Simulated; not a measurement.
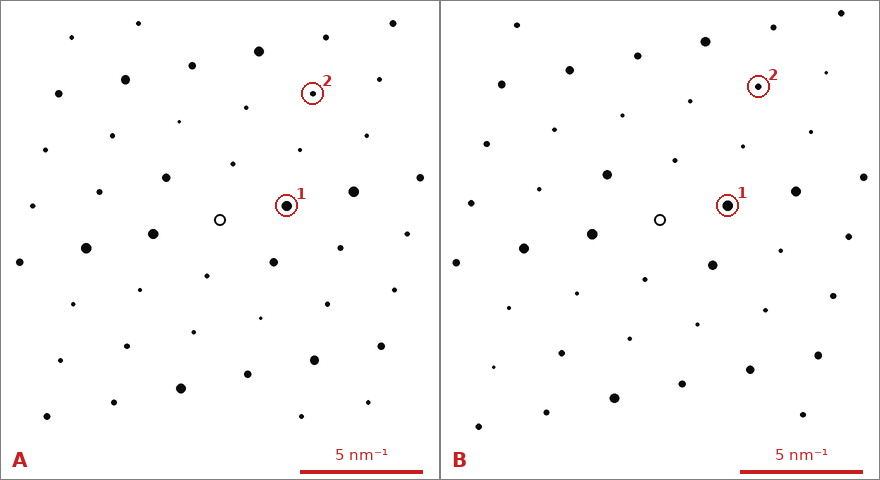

Kinematic electron diffraction patterns (300 kV, B = 0.5 Å², same scale) along [101] of the run's own cell, for the start and the end of one relaxation of LaSn2Ge2 with the program, DFT, PAW plane waves, pbe. k mesh 8×8×5. The start is a generated model structure, and the relaxation ends in the nearest stationary point of its symmetry, not necessarily the ground state. Spot 1 is -1 -1 1 and spot 2 is -1 -3 1 in both.

Start structure:

```yaml
crystal:
  lattice:
    - [2.29223, 3.97026, 0.00000]
    - [-2.29223, 3.97026, 0.00000]
    - [0.00000, 0.00000, 7.48215]
  atoms:
    - { symbol: Ge, position: [0.33330, 0.33340, 0.27192] }
    - { symbol: Ge, position: [0.66670, 0.66660, 0.72808] }
    - { symbol: Sn, position: [0.33330, 0.33340, 0.63870] }
    - { symbol: Sn, position: [0.66670, 0.66660, 0.36130] }
    - { symbol: La, position: [0.00000, 0.00000, 0.00000] }
```

### Which pattern belongs to the start structure, and which to the relaxed one?

B is the start: its cell gives d(1) = 3.507 Å, d(2) = 1.471 Å and an angle of 41.7°. A is the relaxed structure, with d(1) = 3.565 Å (+1.6 %), d(2) = 1.553 Å (+5.5 %) and 41.8°.

### Name reflections whose intensity changes strongly on relaxation.

2 1 -2 goes from 1.4 to 10 % of the strongest spot; 1 0 -1 goes from 71 to 43 % of the strongest spot.

### What did the relaxation do to the structure and the energy?

The volume changed by +0.5 % to 27.38 Å³ an atom; with the mean shift removed, the atoms moved by up to 0.19 Å relative to the cell; the space group stayed P-3m1 (No. 164); the free energy fell by 110 meV an atom. Relaxed cell: a = 4.878 Å, b = 4.878 Å, c = 6.642 Å, α = 90.00°, β = 90.00°, γ = 60.00°.

Run time: the run behind this (5 atoms in its input) needed 99 s on 2 threads (processor not recorded). Launch command: `dft run input.yaml --threads 2 --pin off --max-ram 2560MiB --backend cpu --events-out ev --progress --plain --runs-dir out`. The program was a development build.
